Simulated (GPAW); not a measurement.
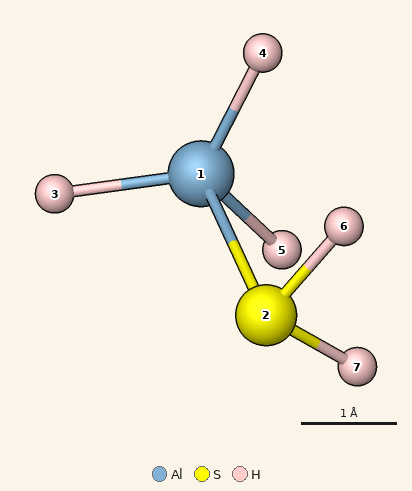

Fig. 1: The input geometry (ball-and-stick view, seen at a tilt; atoms are numbered from 1 in the order of the input). Sticks mark near contacts. Bond lengths as drawn: Al–H 1.56 to 1.57 Å, Al–S 2.50 Å and H–S 1.33 Å.

## Property calculation, with input and output: AlH$_{5}$S

System: AlH$_{5}$S.
Method: PBE/real-space grid, RKS, scalar-relativistic datasets (GPAW 26.7.0).

The geometry comes from this level: GFN2-xTB.

Input (calc.py)
```python
import numpy as np
from ase.io import read
from ase.units import Debye
from gpaw import GPAW

# Atomic positions
molecule = read("mol.xyz")
molecule.center(vacuum=4.5)

# DFT calculator
calc = GPAW(mode="fd", xc="PBE", h=0.2, maxiter=100, txt="-")
molecule.calc = calc

energy = molecule.get_potential_energy()
print(f"Energy: {energy:.5f} eV")
forces = molecule.get_forces()
print("Forces (eV/Ang)")
for symbol, f in zip(molecule.symbols, forces):
    print(f'{symbol:2} {f[0]:9.4f} {f[1]:9.4f} {f[2]:9.4f}')
dipole = molecule.get_dipole_moment() / Debye
print(f"Dipole: {np.linalg.norm(dipole):.3f} D")
homo, lumo = calc.get_homo_lumo()
print(f"HOMO = {homo:.3f} eV")
print(f"LUMO                    {lumo:.3f} eV")
print(f"Gap: {lumo - homo:.3f} eV")
```

File mol.xyz
```
7

Al    -0.539250    -0.762430    -0.494580
S      0.936970     0.542340     1.046210
H     -0.328160    -2.179760     0.115750
H     -1.815890     0.070930    -0.112290
H      0.265760    -0.327820    -1.771690
H     -0.001690     1.473060     1.202130
H      1.482260     1.183670     0.014470
```

Run on 1 thread of AMD EPYC (Zen 3), 189 GiB of memory available, shared host.

Command:
```bash
python calc.py > calc.log
```

Log
```
__  _  _
 | _ |_)|_||  |
 |__||  | ||/\| - 26.7.0

units:  Angstrom and eV
cores:  1
OpenMP: False

Versions:
  Python: 3.12.14
  ASE:    3.29.0
  Numpy:  2.5.5
  Scipy:  1.18.1
  Libxc:  7.0.0

Input parameters:
  mode=FD(),
  h=0.2,
  maxiter=100,
  xc=XC(name='PBE')

Diagonalizing LCAO Hamiltonian
Converting LCAO to fd mode
         .-----------------------------.
        /|                             |
       / |                             |
      /  |                             |
     /   |                             |
    /    |                             |
   /     |                             |
  /      |                             |
 *       |            H                |
 |       |             S               |
 |       |               H             |
 |       |      H                      |
 |       |        HAl                  |
 |       |           H                 |
 |       |                             |
 |       .-----------------------------.
 |      /                             /
 |     /                             /
 |    /                             /
 |   /                             /
 |  /                             /
 | /                             /
 |/                             /
 *-----------------------------*

Atoms  # Å, Bohr magnetons
|   | symbol |        x |        y |        z |    initial magnetic moments |
|---|--------|----------|----------|----------|-----------------------------|
| 0 |     Al | 5.776640 | 5.917330 | 5.777110 | ( 0.0000,  0.0000,  0.0000) |
| 1 |      S | 7.252860 | 7.222100 | 7.317900 | ( 0.0000,  0.0000,  0.0000) |
| 2 |      H | 5.987730 | 4.500000 | 6.387440 | ( 0.0000,  0.0000,  0.0000) |
| 3 |      H | 4.500000 | 6.750690 | 6.159400 | ( 0.0000,  0.0000,  0.0000) |
| 4 |      H | 6.581650 | 6.351940 | 4.500000 | ( 0.0000,  0.0000,  0.0000) |
| 5 |      H | 6.314200 | 8.152820 | 7.473820 | ( 0.0000,  0.0000,  0.0000) |
| 6 |      H | 7.798150 | 7.863430 | 6.286160 | ( 0.0000,  0.0000,  0.0000) |

Unit cell  # Å
| periodic |         x |         y |         z |   lengths |    angles |
|----------|-----------|-----------|-----------|-----------|-----------|
|       no | 12.298150 |  0.000000 |  0.000000 | 12.298150 | 90.000000 |
|       no |  0.000000 | 12.652820 |  0.000000 | 12.652820 | 90.000000 |
|       no |  0.000000 |  0.000000 | 11.973820 | 11.973820 | 90.000000 |

Number of symmetries: 1
Symmetry operations  # r_c * U_cc + t_c -> r_c
|   | kind |            matrix            |
|---|------|------------------------------|
| 0 |  E   |  1, 0, 0,  0, 1, 0,  0, 0, 1 |

BZ-sampling:
  Number of BZ points: 1
  Number of IBZ points: 1

  Monkhorst-Pack size: [1, 1, 1]
  Monkhorst-Pack shift: [0, 0, 0]

K-points  # in reciprocal-cell coordinates
|   |                                coordinates |     weight |
|---|--------------------------------------------|------------|
| 0 | (  0.00000000,   0.00000000,   0.00000000) | 1.00000000 |

Uniform wave function grid shape: (np.int64(59), np.int64(63), np.int64(59))
Spin-components: 1 (collinear spins)
Bands:           13
Projectors:      25
Spin-degeneracy: 2
Datatype:        float64

  Storage: CPU
  Wave functions: 22_807_512 bytes (22_807_512 per core)

Parallelization:
  kpt:    1
  domain: 1
  band:   1

Density:
  Valence electrons: 14.0
  Components: 1
  Grid points: [60 64 60]
  Charge: 0.0  # |e|

Potential:
  Grid points: [60 64 60]

species:
  Al:
    name:    Aluminium
    Z:       13.0
    valence: 3
    core:    10
    charge:  0.0  # [|e|]
    file:    Al.PBE.gz
    compensation charges:
      type: gauss
      rc: 0.34  # [Å]
      lmax: 2
    cutoffs:
      filter: 1.91  # [Å]
      core: 2.36  # [Å]
    projectors
    | kind |    occ | energy [eV] | rcut [Å] |
    |------|--------|-------------|----------|
    |   3s |  2.000 |      -7.753 |    1.085 |
    |   3p |  1.000 |      -2.712 |    1.085 |
    |    s |        |      19.459 |    1.085 |
    |    p |        |      24.499 |    1.085 |
    |    d |        |       0.000 |    1.085 |

    Using partial waves for Al as LCAO basis

  S:
    name:    Sulfur
    Z:       16.0
    valence: 6
    core:    10
    charge:  0.0  # [|e|]
    file:    S.PBE.gz
    compensation charges:
      type: gauss
      rc: 0.24  # [Å]
      lmax: 2
    cutoffs:
      filter: 1.77  # [Å]
      core: 1.66  # [Å]
    projectors
    | kind |    occ | energy [eV] | rcut [Å] |
    |------|--------|-------------|----------|
    |   3s |  2.000 |     -17.254 |    0.974 |
    |   3p |  4.000 |      -7.008 |    0.979 |
    |    s |        |       9.957 |    0.974 |
    |    p |        |      20.203 |    0.979 |
    |    d |        |       0.000 |    0.900 |

    Using partial waves for S as LCAO basis

  H:
    name:    Hydrogen
    Z:       1.0
    valence: 1
    core:    0
    charge:  0.0  # [|e|]
    file:    H.PBE.gz
    compensation charges:
      type: gauss
      rc: 0.15  # [Å]
      lmax: 2
    cutoffs:
      filter: 0.85  # [Å]
      core: 0.53  # [Å]
    projectors
    | kind |    occ | energy [eV] | rcut [Å] |
    |------|--------|-------------|----------|
    |   1s |  1.000 |      -6.494 |    0.476 |
    |    s |        |      20.717 |    0.476 |
    |    p |        |       0.000 |    0.476 |

    Using partial waves for H as LCAO basis

Reference energy: -17523.493974  # eV

eigensolver:
  PPCG
  Converge bands: occupied
  niter=2

density mixing:
  MSR1-Mixer
  Pratt-step length: 0.05
  Maximum mixing coefficient: 0.75
  Old densities: 10
  SVD Regularization: 0.005
  Good broyden scale: 1.0
  Trust region scale: 1.0
  Backstep threshold: 4.0
  History deletion threshold: 6.0
  Fourier metric: weight=20.0, sigma=0.015

occupation numbers:
  # Zero width

FastPoissonSolver using
    Stencil: 6*3+1=19 point O(h^6) finite-difference Laplacian
    FFT axes: []
    FST axes: [np.int64(0), np.int64(2), np.int64(1)]

xc functional:
  name: PBE with 2 nearest neighbor stencil
interpolation: tri-quintic # 5. degree polynomial

Initialization done in: 7.497 s

convergence criteria:
- Maximum [total energy] change in last 3 cyles: 0.0005 eV / valence electron
- Maximum integral of absolute [dens]ity change: 0.0001 electrons / valence electron
- Maximum integral of absolute [eigenst]ate change: 4e-08 eV^2 / valence electron
maximum number of iterations: 100

SCF iterations
|iter     |     time |      energy | eigst |  dens |
|---------|----------|-------------|-------|-------|
|iter:   1| 00:00:09 |  -26.105664 | +1.03 |       |
|iter:   2| 00:00:14 |  -25.902000 | -0.10 | -0.59 |
|iter:   3| 00:00:18 |  -23.993857 | +0.16 | -0.61 |
|iter:   4| 00:00:22 |  -23.963097 | -0.51 | -1.27 |
|iter:   5| 00:00:26 |  -23.966725 | -1.49 | -1.65 |
|iter:   6| 00:00:31 |  -23.968385c| -2.08 | -2.00 |
|iter:   7| 00:00:35 |  -23.968480c| -2.89 | -2.69 |
|iter:   8| 00:00:39 |  -23.968498c| -3.64 | -3.11 |
|iter:   9| 00:00:43 |  -23.968502c| -4.37 | -3.81 |
|iter:  10| 00:00:47 |  -23.968502c| -5.05 | -4.24c|
|iter:  11| 00:00:50 |  -23.968503c| -5.65 | -4.61c|
|iter:  12| 00:00:55 |  -23.968503c| -6.29 | -4.97c|
|iter:  13| 00:00:59 |  -23.968503c| -6.89 | -5.34c|
|iter:  14| 00:01:02 |  -23.968503c| -7.56c| -5.77c|

Converged in 14 steps
SCF loop duration: 55.035 s (3.931 s/step)
Energy contributions relative to reference atoms: (reference = -17523.493974)

Energy contributions:
  Kinetic:          33.009761
  Coulomb:         -34.459709
  Zero:              0.089302
  External:          0.000000
  Xc:              -22.607857
  Entropy:           0.000000
  Spinorbit:         0.000000
  ----------------------------
  Free energy:     -23.968503
  Extrapolated:    -23.968503

dipole moment: (0.344680, 0.522519, 0.305390)  # |e|*Ang

Fermi level: -4.170
Eigenvalues  # (at kpt = [0.000, 0.000, 0.000])
| band index |      eig [eV] | occ [0-2] |
|------------|---------------|-----------|
|          0 |       -20.194 |     2.000 |
|          1 |       -12.381 |     2.000 |
|          2 |       -10.742 |     2.000 |
|          3 |        -9.996 |     2.000 |
|          4 |        -7.706 |     2.000 |
|          5 |        -6.644 |     2.000 |
|          6 |        -6.619 |     2.000 |
|          7 |        -1.722 |     0.000 |
|          8 |        -1.432 |     0.000 |
|          9 |        -0.602 |     0.000 |
|         10 |         0.234 |     0.000 |
|         11 |         0.424 |     0.000 |
|         12 |         0.611 |     0.000 |

Gap: 4.897 eV
Transition (v -> c):
  (s=0, k=0, n=6, [0.00, 0.00, 0.00]) -> (s=0, k=0, n=7, [0.00, 0.00, 0.00])
No difference between direct/indirect transitions
vacuum-level: 0.000  # V
Energy: -23.96850 eV

Forces  # eV/Ang
|        x |        y |        z |
|----------|----------|----------|
| -0.01375 |  0.12978 | -0.00714 |  # Al   0
|  0.37048 | -0.50843 |  0.62722 |  # S    1
|  0.03756 | -0.60106 |  0.16573 |  # H    2
| -0.48487 |  0.16369 |  0.01766 |  # H    3
|  0.17868 |  0.03308 | -0.48117 |  # H    4
| -0.37290 |  0.47661 |  0.11796 |  # H    5
|  0.29215 |  0.32779 | -0.38006 |  # H    6

Force computation time: 0.187  # s
Forces (eV/Ang)
Al   -0.0137    0.1298   -0.0071
S     0.3705   -0.5084    0.6272
H     0.0376   -0.6011    0.1657
H    -0.4849    0.1637    0.0177
H     0.1787    0.0331   -0.4812
H    -0.3729    0.4766    0.1180
H     0.2922    0.3278   -0.3801
Dipole: 3.345 D
HOMO = -6.619 eV
LUMO                    -1.722 eV
Gap: 4.897 eV
```

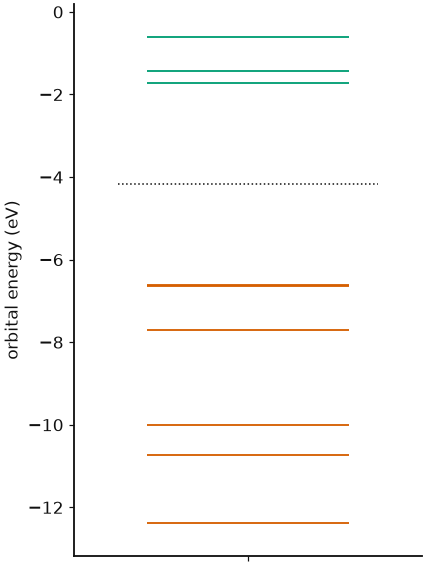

Fig. 2: Orbital energies near the frontier; the dotted line parts filled from empty levels, and levels within 0.02 eV of each other stand side by side. Highest filled −6.62 eV, lowest empty −1.72 eV, 4.90 eV apart.

Key numbers

```json
{"quantity": "outcome", "value": "converged"}
{"quantity": "energy relative to the program's reference atoms", "value": "−23.9685 eV"}
{"quantity": "largest force", "value": "0.888 eV/Å"}
{"quantity": "HOMO", "value": "−6.62 eV"}
{"quantity": "LUMO", "value": "−1.72 eV"}
{"quantity": "dipole moment", "value": "3.35 D"}
{"quantity": "wall time", "value": "66 s"}
{"quantity": "peak memory", "value": "0.57 GiB"}
```
